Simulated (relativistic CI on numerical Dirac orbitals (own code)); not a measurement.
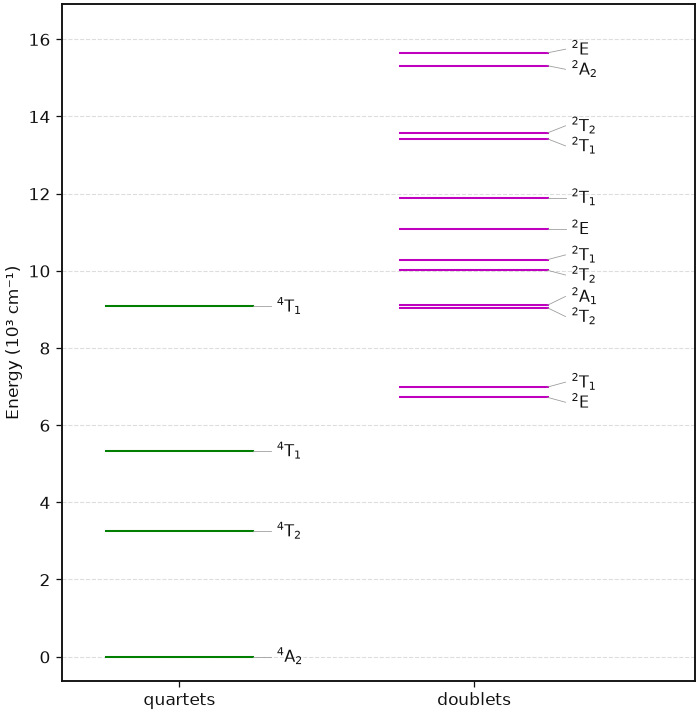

Terms of a d³ ion in a cubic field. Parametric ligand-field model of a d shell (Racah B and C, crystal field, no spin-orbit coupling), computed by exact diagonalisation.

### Estimate 10Dq, B and C, and say whether the site is octahedral or tetrahedral.

Octahedral, |10Dq| = 3,250 cm⁻¹, B = 310 cm⁻¹, C = 1,540 cm⁻¹. The ground term is ⁴A₂, with 0.0 electrons in the e pair. Lowest spin-allowed bands: ⁴T₂ at 3,250 cm⁻¹, ⁴T₁ at 5,330 cm⁻¹ and ⁴T₁ at 9,070 cm⁻¹. Lowest spin-forbidden terms: ²E at 6,720 cm⁻¹ and ²T₁ at 6,990 cm⁻¹.
